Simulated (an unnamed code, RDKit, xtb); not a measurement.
# Isomers of C5H7OP, a sample narrowed down

Which of a sample of isomers of C5H7OP is the most stable in the gas at 298.15 K, and what are its properties? The sample is small against all isomers, and the most stable one of this formula need not be in it.

The funnel: GFN2-xTB relaxations, single points with a density functional, relaxations at PBE-D3(BJ)/def2-SVP, harmonic vibrations (at GFN2-xTB), and a last energy at a higher level. All values are calculated.

1 further run of the same task is left out (set aside as unsound or not needed).

### Step 1. Possible bonding patterns

Isomers were taken from a list of plausible structures; this is a sample, not all of them. That gives 12 candidates.

| label | SMILES | spin |
| --- | --- | --- |
| c056 | CC1=CC=C[P@@H]1=O | singlet |
| c169 | C[P@H]c1ccco1 | singlet |
| c271 | C#C[P@](C)C(C)=O | singlet |
| c340 | C#C[P@@]1(=O)C[C@@H]1C | singlet |
| c443 | C=CC1=C(OC)[P@H]1 | singlet |
| c485 | O=P1(C2CC2)C=C1 | singlet |
| c559 | C[P@H]c1ccoc1 | singlet |
| c640 | Cc1coc(C)p1 | singlet |
| c645 | O=C=PC1CCC1 | singlet |
| c691 | C#C[P@](C)(=O)C=C | singlet |
| c729 | Cc1cpc(C)o1 | singlet |
| c960 | CCc1cocp1 | singlet |

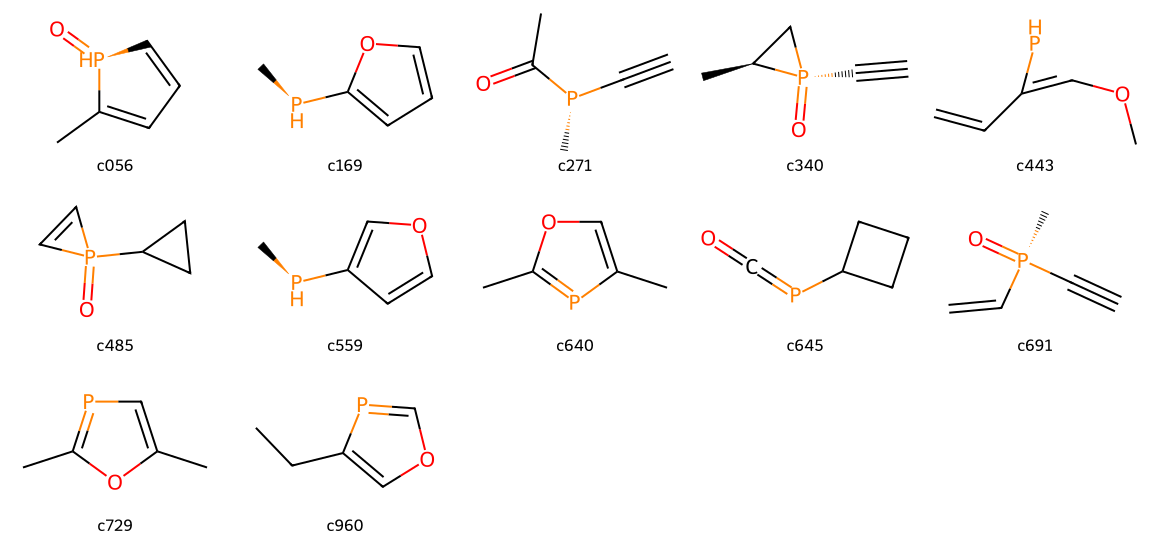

Structural formulas of the candidates.

Candidates are built by distance geometry, with a force field where one applies, in up to four conformers (letters a to d).

### Step 2. Cheap relaxation of all starts

All 20 starts are relaxed the same way. One of them, c645b (taken from a list of plausible isomers, embedded by distance geometry and MMFF94), in full:

The input, start.xyz:

```xyz
14
c645b
C     -1.488828    -0.020633     0.719545
C      0.520050    -0.149151    -1.139963
C      1.432707     0.886730    -0.421524
C      2.449571    -0.186413    -0.277236
C      1.334231    -1.204556    -0.331976
O     -1.600232     0.061503     1.916345
P     -1.318931    -0.067912    -1.138222
H      0.747468    -0.207780    -2.218725
H      1.035607     1.253201     0.520922
H      1.729092     1.732158    -1.041432
H      3.030640    -0.211145     0.665888
H      3.146014    -0.275700    -1.115141
H      0.885187    -1.479889     0.621219
H      1.521541    -2.185373    -0.879748
```

Started as:

```sh
$ xtb start.xyz --gfn 2 --opt
```

Output, cut to the lines that bear on the results:

```text
* xtb version 6.7.1
[...]
          :  # basis functions                  41          :
[...]
          :  # electrons                        38          :
[...]
          :  Hamiltonian                  GFN2-xTB          :
[...]
          :  net charge                          0          :
          :  unpaired electrons                  0          :
[...]
   *** convergence criteria satisfied after 12 iterations ***
[...]
   *** GEOMETRY OPTIMIZATION CONVERGED AFTER 14 ITERATIONS ***
[...]
   *** convergence criteria satisfied after 3 iterations ***
[...]
         ::                     SUMMARY                     ::
         :::::::::::::::::::::::::::::::::::::::::::::::::::::
         :: total energy             -20.794173241231 Eh    ::
         :: gradient norm              0.000392726946 Eh/a0 ::
         :: HOMO-LUMO gap              2.026593958808 eV    ::
         ::.................................................::
         :: SCC energy               -21.064183275052 Eh    ::
         :: -> isotropic ES            0.013201167580 Eh    ::
         :: -> anisotropic ES          0.003295477860 Eh    ::
         :: -> anisotropic XC          0.009786372195 Eh    ::
         :: -> dispersion             -0.010533667053 Eh    ::
         :: repulsion energy           0.270010033821 Eh    ::
         :: add. restraining           0.000000000000 Eh    ::
         :: total charge              -0.000000000000 e     ::
         :::::::::::::::::::::::::::::::::::::::::::::::::::::
[...]
        19        2.0000           -0.3684080             -10.0249 (HOMO)
        20                         -0.2939320              -7.9983 (LUMO)
[...]
          | TOTAL ENERGY              -20.794173241231 Eh   |
          | GRADIENT NORM               0.000392726946 Eh/α |
          | HOMO-LUMO GAP               2.026593958808 eV   |
           -------------------------------------------------
[...]
```

### Step 3. What the search left

20 of the 20 relaxations converged; 1 ended on a minimum already found. 19 distinct structures remain:

| label | start | SMILES after | spin | energy (kcal/mol) |
| --- | --- | --- | --- | --- |
| c056a | drawn | CC1=CC=C[P@@H]1=O | singlet | 0.0 |
| c729a | drawn | Cc1cpc(C)o1 | singlet | 7.5 |
| c640a | drawn | Cc1coc(C)p1 | singlet | 9.4 |
| c960a | drawn | CCc1cocp1 | singlet | 12.5 |
| c169a | drawn | C[P@H]c1ccco1 | singlet | 13.8 |
| c169b | drawn | C[P@H]c1ccco1 | singlet | 14.1 |
| c559a | drawn | C[P@H]c1ccoc1 | singlet | 15.3 |
| c645b | drawn | O=C=PC1CCC1 | singlet | 39.1 |
| c645a | drawn | O=C=PC1CCC1 | singlet | 39.6 |
| c645c | drawn | O=C=PC1CCC1 | singlet | 40.0 |
| c691a | drawn | C#C[P@](C)(=O)C=C | singlet | 41.4 |
| c691b | drawn | C#C[P@](C)(=O)C=C | singlet | 42.5 |
| c485b | drawn | O=P1(C2CC2)C=C1 | singlet | 56.4 |
| c485a | drawn | O=P1(C2CC2)C=C1 | singlet | 57.2 |
| c485c | drawn | O=P1(C2CC2)C=C1 | singlet | 57.4 |
| c271a | drawn | C#C[P@](C)C(C)=O | singlet | 60.1 |
| c340a | drawn | C#CP(#[O+])[C@H]([CH2-])C | singlet | 62.5 |
| c443a | drawn | C=CC1=C(OC)[P@H]1 | singlet | 69.1 |
| c443c | drawn | C=CC1=C(OC)[P@H]1 | singlet | 69.9 |

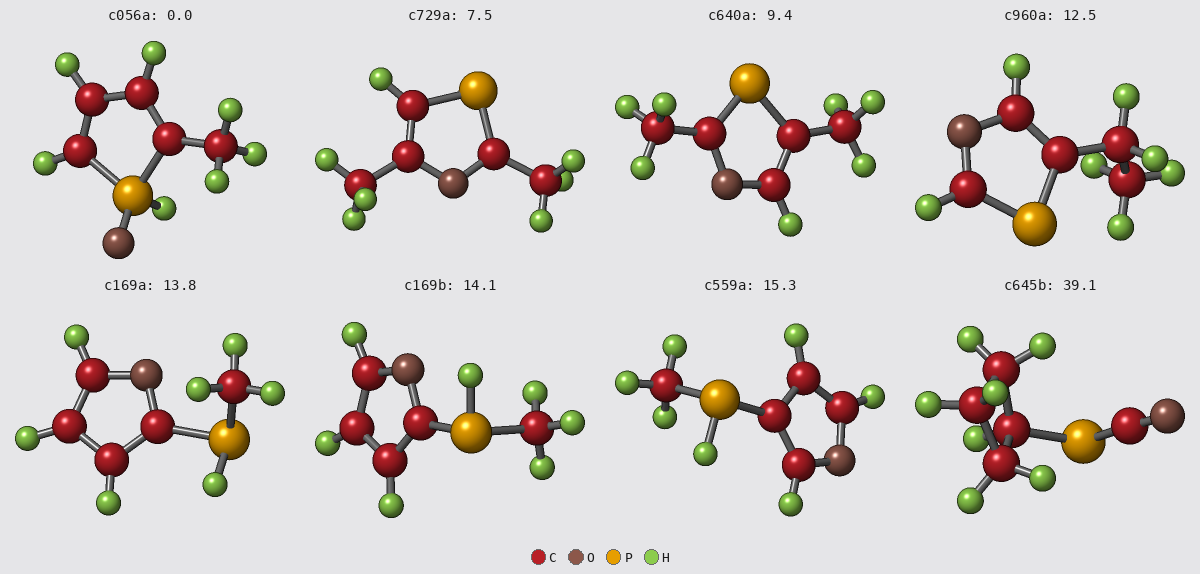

The 8 lowest minima that did not fall apart, with their GFN2-xTB energies in kcal/mol.

### Step 4. Screening with a density functional

A choice of the minima (the low ones first, few conformers of a pattern, up to a cap) and the lowest that fell apart get a single point at r2SCAN-D4/def2-SVP on the tight-binding geometry, and one at HF/STO-3G for comparison. The lowest singlets are also tried as triplets at the same geometry (label ending in t). The first, c056a:

The input, input.yaml:

```yaml
crystal:
  periodic: [false, false, false]
  atoms:
    - {symbol: C, position_ang: [-0.649743, -1.369248, 0.962371]}
    - {symbol: C, position_ang: [0.232537, -0.518685, 0.126175]}
    - {symbol: C, position_ang: [0.784335, -0.795744, -1.063469]}
    - {symbol: C, position_ang: [1.613589, 0.257368, -1.629901]}
    - {symbol: C, position_ang: [1.726444, 1.368251, -0.891804]}
    - {symbol: O, position_ang: [1.352759, 1.369945, 1.926187]}
    - {symbol: P, position_ang: [0.741903, 1.163855, 0.612233]}
    - {symbol: H, position_ang: [-0.332183, -1.307730, 2.003190]}
    - {symbol: H, position_ang: [-0.625001, -2.406806, 0.634734]}
    - {symbol: H, position_ang: [-1.679605, -1.012516, 0.912067]}
    - {symbol: H, position_ang: [0.657627, -1.732300, -1.584950]}
    - {symbol: H, position_ang: [2.101599, 0.110290, -2.581602]}
    - {symbol: H, position_ang: [2.293894, 2.244652, -1.149956]}
    - {symbol: H, position_ang: [-0.395536, 1.943375, 0.389070]}
basis:
  gaussian: {orbitals: def2-SVP}
scf: {lower_state_search: off}
hamiltonian: {xc: r2scan, dispersion: d4}
total_charge: 0
```

Started as:

```sh
$ dft run input.yaml --threads 4 --pin off --max-ram 7830MiB --events-out events.jsonl --progress --plain --runs-dir runs
```

Output, cut to the lines that bear on the results:

```text
Warning: RAYON_NUM_THREADS=4 ignored (pool sized by the plan → 4); use --threads N
Functional definition: r2SCAN
  name "r2SCAN"
[...]
1546 factors; their error is unknown
[...]
mean field -16620.64420857 eV, -610.7974087877 hartree, gradient 6.2e-6 eV, S^2 0.000000; 0 other end points of the search recorded, 0 dependent functions left out
reference -16620.64421879 eV, -610.7974091631 hartree; 30, 30 occupied and 107, 107 virtual orbitals, 1546 factors
Total energy: -16620.74646685 eV, -610.8011667102 hartree
Checks for a lower state left out: stability, starts, cluster_reference, orbital_swaps, neighbouring_geometries, increment
```

It took 1.9 s on 4 threads of Arm Neoverse V1, shared host; peak memory 0.19 GiB.

Relative energies in kcal/mol, each column from its lowest structure that stays in one piece:

| label | SMILES | spin | GFN2-xTB | HF/STO-3G | r2SCAN-D4/def2-SVP |
| --- | --- | --- | --- | --- | --- |
| c729a | Cc1cpc(C)o1 | singlet | 7.5 | 0.0 | 0.0 |
| c640a | Cc1coc(C)p1 | singlet | 9.4 | 3.1 | 3.0 |
| c960a | CCc1cocp1 | singlet | 12.5 | 7.5 | 7.9 |
| c169b | C[P@H]c1ccco1 | singlet | 14.1 | 5.8 | 12.2 |
| c169a | C[P@H]c1ccco1 | singlet | 13.8 | 6.0 | 12.6 |
| c559a | C[P@H]c1ccoc1 | singlet | 15.3 | 7.0 | 12.7 |
| c056a | CC1=CC=C[P@@H]1=O | singlet | 0.0 | 108.6 | 14.9 |
| c729at | Cc1cpc(C)o1 | triplet | – | – | 70.4 |
| c640at | Cc1coc(C)p1 | triplet | – | – | 75.8 |
| c960at | CCc1cocp1 | triplet | – | – | 83.8 |

### Step 5. Relaxing the best candidates

6 candidates are relaxed at PBE-D3(BJ)/def2-SVP (chosen among the lowest in one piece, one conformer a pattern). The first, c729a:

The input, input.yaml:

```yaml
crystal:
  periodic: [false, false, false]
  atoms:
    - symbol: C
      position_ang: [-0.153933, -0.099891, 2.145002]
    - symbol: C
      position_ang: [-0.104040, -0.151464, 0.656585]
    - symbol: C
      position_ang: [-1.107730, -0.393224, -0.224034]
    - symbol: C
      position_ang: [1.030019, 0.001900, -1.257428]
    - symbol: C
      position_ang: [2.313056, 0.234737, -1.984096]
    - symbol: O
      position_ang: [1.091204, 0.069637, 0.083610]
    - symbol: P
      position_ang: [-0.528053, -0.343400, -1.892757]
    - symbol: H
      position_ang: [0.157306, 0.882412, 2.498587]
    - symbol: H
      position_ang: [-1.164140, -0.299670, 2.488142]
    - symbol: H
      position_ang: [0.522665, -0.840304, 2.570149]
    - symbol: H
      position_ang: [-2.124627, -0.589599, 0.059864]
    - symbol: H
      position_ang: [3.106443, 0.422371, -1.263959]
    - symbol: H
      position_ang: [2.577638, -0.632843, -2.586925]
    - symbol: H
      position_ang: [2.228508, 1.091474, -2.651188]
basis:
  gaussian: {orbitals: def2-SVP}
hamiltonian: {xc: pbe, dispersion: d3bj}
scf: {lower_state_search: "off"}
relax: {f_tol: 0.006}
```

Started as:

```sh
$ dft run input.yaml --threads 4 --pin off --max-ram 7830MiB --events-out events.jsonl --progress --plain --runs-dir runs
```

Output:

```text
Warning: RAYON_NUM_THREADS=4 ignored (pool sized by the plan → 4); use --threads N
The last accepted step is kept in runs//last_step.txt (removed where the run ends without a failure and the disk answers)
Functional definition: PBE
  name "PBE"
  parameter kappa = 0.804
  parameter beta = 0.06672455060314922
  exchange = pbe_x(kappa = kappa, mu = beta*pi^2/3)
  correlation = pbe_c(beta = beta)
these checks for a lower state are left out or cut short: stability, starts, cluster_reference, orbital_swaps, neighbouring_geometries, increment
1546 factors; their error is unknown
mean field evaluation 1: about -16597.6616 eV, gradient 7.6e1 eV
mean field evaluation 2: about -16570.8018 eV, gradient 1.2e2 eV
mean field evaluation 4: about -16612.1125 eV, gradient 1.8e1 eV
mean field evaluation 8: about -16612.9068 eV, gradient 2.1e-1 eV
mean field evaluation 16: about -16612.8424 eV, gradient 3.1e-4 eV
mean field -16612.84236136 eV, -610.5106961908 hartree, gradient 3.4e-6 eV, S^2 0.000000; 0 other end points of the search recorded, 0 dependent functions left out
the calculation of the forces begins
reference -16612.84240095 eV, -610.5106976458 hartree; 30, 30 occupied and 107, 107 virtual orbitals, 1546 factors
relax step   1: F+E_penalty+E_count = -16613.19626210 eV  Δ(F+E_penalty+E_count) = +0.000e0 eV  max|allowed force component| = 1.073e0 eV/Å  Δτ_max = 0.0000 Å  (21 SCF iters, accepted)
these checks for a lower state are left out or cut short: stability, starts, cluster_reference, orbital_swaps, neighbouring_geometries, increment
1546 factors; their error is unknown
mean field evaluation 32: about -16612.9374 eV, gradient 2.6e-6 eV
mean field -16612.93744174 eV, -610.5141903304 hartree, gradient 2.6e-6 eV, S^2 0.000000; 0 other end points of the search recorded, 0 dependent functions left out
the calculation of the forces begins
reference -16612.93748167 eV, -610.5141917980 hartree; 30, 30 occupied and 107, 107 virtual orbitals, 1546 factors
relax step   2: F+E_penalty+E_count = -16613.29059005 eV  Δ(F+E_penalty+E_count) = -9.433e-2 eV  max|allowed force component| = 4.614e-1 eV/Å  Δτ_max = 0.0413 Å  (23 SCF iters, accepted)
these checks for a lower state are left out or cut short: stability, starts, cluster_reference, orbital_swaps, neighbouring_geometries, increment
1546 factors; their error is unknown
mean field -16612.95206946 eV, -610.5147278891 hartree, gradient 2.8e-6 eV, S^2 0.000000; 0 other end points of the search recorded, 0 dependent functions left out
the calculation of the forces begins
reference -16612.95210951 eV, -610.5147293611 hartree; 30, 30 occupied and 107, 107 virtual orbitals, 1546 factors
relax step   3: F+E_penalty+E_count = -16613.30520744 eV  Δ(F+E_penalty+E_count) = -1.462e-2 eV  max|allowed force component| = 1.263e-1 eV/Å  Δτ_max = 0.0235 Å  (23 SCF iters, accepted)
[... from here on, the SCF cycles and remarks between the steps are left out ...]
relax step   4: F+E_penalty+E_count = -16613.30551876 eV  Δ(F+E_penalty+E_count) = -3.113e-4 eV  max|allowed force component| = 3.760e-2 eV/Å  Δτ_max = 0.0052 Å  (24 SCF iters, accepted)
relax step   5: F+E_penalty+E_count = -16613.30553731 eV  Δ(F+E_penalty+E_count) = -1.856e-5 eV  max|allowed force component| = 3.410e-2 eV/Å  Δτ_max = 0.0043 Å  (15 SCF iters, accepted)
relax step   6: F+E_penalty+E_count = -16613.30560100 eV  Δ(F+E_penalty+E_count) = -6.369e-5 eV  max|allowed force component| = 2.238e-2 eV/Å  Δτ_max = 0.0205 Å  (22 SCF iters, accepted)
relax step   7: F+E_penalty+E_count = -16613.30608570 eV  Δ(F+E_penalty+E_count) = -4.847e-4 eV  max|allowed force component| = 9.819e-2 eV/Å  Δτ_max = 0.0624 Å  (21 SCF iters, accepted)
relax step   8: F+E_penalty+E_count = -16613.30339667 eV  Δ(F+E_penalty+E_count) = +2.689e-3 eV  max|allowed force component| = 2.700e-1 eV/Å  Δτ_max = 0.1338 Å  (21 SCF iters, rejected (line search))
relax step   9: F+E_penalty+E_count = -16613.30745885 eV  Δ(F+E_penalty+E_count) = -1.373e-3 eV  max|allowed force component| = 1.119e-1 eV/Å  Δτ_max = 0.0669 Å  (21 SCF iters, accepted)
relax step  10: F+E_penalty+E_count = -16613.31165219 eV  Δ(F+E_penalty+E_count) = -4.193e-3 eV  max|allowed force component| = 1.642e-1 eV/Å  Δτ_max = 0.0975 Å  (21 SCF iters, accepted)
relax step  11: F+E_penalty+E_count = -16613.31334860 eV  Δ(F+E_penalty+E_count) = -1.696e-3 eV  max|allowed force component| = 3.290e-1 eV/Å  Δτ_max = 0.0867 Å  (21 SCF iters, accepted)
relax step  12: F+E_penalty+E_count = -16613.33566854 eV  Δ(F+E_penalty+E_count) = -2.232e-2 eV  max|allowed force component| = 9.098e-2 eV/Å  Δτ_max = 0.2000 Å  (20 SCF iters, accepted)
relax step  13: F+E_penalty+E_count = -16613.34976911 eV  Δ(F+E_penalty+E_count) = -1.410e-2 eV  max|allowed force component| = 1.277e-1 eV/Å  Δτ_max = 0.2000 Å  (20 SCF iters, accepted)
relax step  14: F+E_penalty+E_count = -16613.18717410 eV  Δ(F+E_penalty+E_count) = +1.626e-1 eV  max|allowed force component| = 1.851e0 eV/Å  Δτ_max = 0.1425 Å  (21 SCF iters, rejected (line search))
relax step  15: F+E_penalty+E_count = -16613.35398900 eV  Δ(F+E_penalty+E_count) = -4.220e-3 eV  max|allowed force component| = 5.927e-2 eV/Å  Δτ_max = 0.0712 Å  (21 SCF iters, accepted)
relax step  16: F+E_penalty+E_count = -16613.35325752 eV  Δ(F+E_penalty+E_count) = +7.315e-4 eV  max|allowed force component| = 2.552e-1 eV/Å  Δτ_max = 0.0947 Å  (21 SCF iters, rejected (line search))
relax step  17: F+E_penalty+E_count = -16613.35583660 eV  Δ(F+E_penalty+E_count) = -1.848e-3 eV  max|allowed force component| = 2.271e-2 eV/Å  Δτ_max = 0.0474 Å  (22 SCF iters, accepted)
relax step  18: F+E_penalty+E_count = -16613.35695036 eV  Δ(F+E_penalty+E_count) = -1.114e-3 eV  max|allowed force component| = 5.556e-2 eV/Å  Δτ_max = 0.0483 Å  (21 SCF iters, accepted)
relax step  19: F+E_penalty+E_count = -16613.35683927 eV  Δ(F+E_penalty+E_count) = +1.111e-4 eV  max|allowed force component| = 9.546e-2 eV/Å  Δτ_max = 0.0651 Å  (21 SCF iters, rejected (line search))
relax step  20: F+E_penalty+E_count = -16613.35746015 eV  Δ(F+E_penalty+E_count) = -5.098e-4 eV  max|allowed force component| = 3.799e-2 eV/Å  Δτ_max = 0.0318 Å  (22 SCF iters, accepted)
relax step  21: F+E_penalty+E_count = -16613.35759220 eV  Δ(F+E_penalty+E_count) = -1.320e-4 eV  max|allowed force component| = 4.813e-2 eV/Å  Δτ_max = 0.0365 Å  (21 SCF iters, accepted)
relax step  22: F+E_penalty+E_count = -16613.35776139 eV  Δ(F+E_penalty+E_count) = -1.692e-4 eV  max|allowed force component| = 5.269e-2 eV/Å  Δτ_max = 0.0175 Å  (22 SCF iters, accepted)
relax step  23: F+E_penalty+E_count = -16613.35791772 eV  Δ(F+E_penalty+E_count) = -1.563e-4 eV  max|allowed force component| = 1.097e-2 eV/Å  Δτ_max = 0.0058 Å  (23 SCF iters, accepted)
relax step  24: F+E_penalty+E_count = -16613.35793033 eV  Δ(F+E_penalty+E_count) = -1.261e-5 eV  max|allowed force component| = 6.159e-3 eV/Å  Δτ_max = 0.0027 Å  (14 SCF iters, accepted)
these checks for a lower state are left out or cut short: stability, starts, cluster_reference, orbital_swaps, neighbouring_geometries, increment
1546 factors; their error is unknown
mean field -16613.00446874 eV, -610.5166535271 hartree, gradient 2.2e-6 eV, S^2 0.000000; 0 other end points of the search recorded, 0 dependent functions left out
the calculation of the forces begins
reference -16613.00450741 eV, -610.5166549483 hartree; 30, 30 occupied and 107, 107 virtual orbitals, 1546 factors
relax step  25: F+E_penalty+E_count = -16613.35793234 eV  Δ(F+E_penalty+E_count) = -2.006e-6 eV  max|allowed force component| = 2.109e-3 eV/Å  Δτ_max = 0.0017 Å  (14 SCF iters, accepted)
Total energy: -16613.35797101 eV, -610.5296444960 hartree
Atom 0 at    -0.180380     0.050497     2.134225 Å, force    -0.000103    -0.000104    -0.000506 eV/Å
Atom 1 at    -0.141336    -0.154880     0.657575 Å, force     0.000228    -0.000110    -0.001220 eV/Å
Atom 2 at    -1.098504    -0.585150    -0.225489 Å, force    -0.000430    -0.000051     0.000441 eV/Å
Atom 3 at     1.040106    -0.070812    -1.283300 Å, force    -0.001530    -0.000399     0.000266 eV/Å
Atom 4 at     2.324473     0.229381    -1.978213 Å, force     0.000941     0.000214     0.000106 eV/Å
Atom 5 at     1.058169     0.133658     0.064676 Å, force     0.002109     0.000616    -0.000035 eV/Å
Atom 6 at    -0.476258    -0.637983    -1.906090 Å, force    -0.001638    -0.000378     0.000890 eV/Å
Atom 7 at     0.043828     1.104478     2.401550 Å, force    -0.000114    -0.000077    -0.000146 eV/Å
Atom 8 at    -1.181955    -0.203163     2.526435 Å, force    -0.000071    -0.000118     0.000350 eV/Å
Atom 9 at     0.569187    -0.585255     2.650581 Å, force     0.000079     0.000106    -0.000201 eV/Å
Atom 10 at    -2.115312    -0.858044     0.085434 Å, force    -0.000158    -0.000036    -0.000743 eV/Å
Atom 11 at     3.152669    -0.399775    -1.586918 Å, force     0.000726     0.000146     0.000140 eV/Å
Atom 12 at     2.226692     0.038893    -3.062996 Å, force    -0.000616    -0.000093     0.000601 eV/Å
Atom 13 at     2.622936     1.290292    -1.835915 Å, force     0.000577     0.000283     0.000055 eV/Å
Dipole moment:     0.153594     0.095167     0.319230 e Å
Checks for a lower state left out: stability, starts, cluster_reference, orbital_swaps, neighbouring_geometries, increment
```

Run time: 30 s. Hardware: 4 threads of Arm Neoverse V1, shared host; peak memory 0.18 GiB.

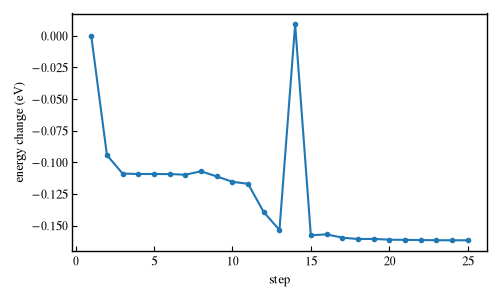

Energy along the run, all evaluated steps.

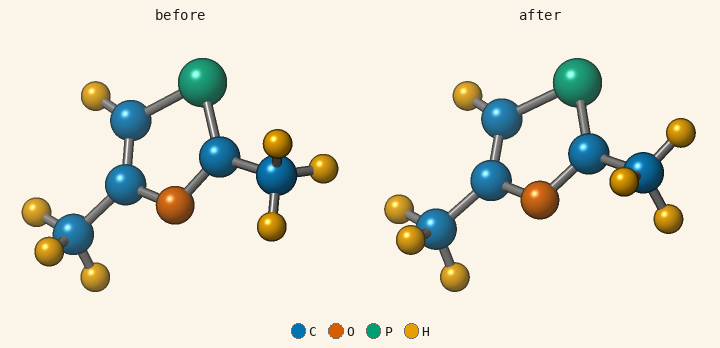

Before and after, at one scale.

After the run. Bond lengths: C1–C2 1.491 Å, C2–C3 1.372 Å, C4–C5 1.491 Å, C2–O6 1.369 Å, C4–O6 1.364 Å, C3–P7 1.793 Å, C4–P7 1.735 Å, C1–H8 1.110 Å, C1–H9 1.105 Å, C1–H10 1.110 Å, C3–H11 1.098 Å, C5–H12 1.111 Å, C5–H13 1.106 Å, C5–H14 1.111 Å. Some angles: C1–C2–C3 131.5°, C1–C2–O6 115.0°, C3–C2–O6 113.5°, C2–C3–P7 111.8°, C5–C4–O6 114.8°, C5–C4–P7 130.7°, O6–C4–P7 114.6°, C2–O6–C4 112.6°, C3–P7–C4 87.5°, C2–C1–H8 111.3°.

[end of part 1 of 2]
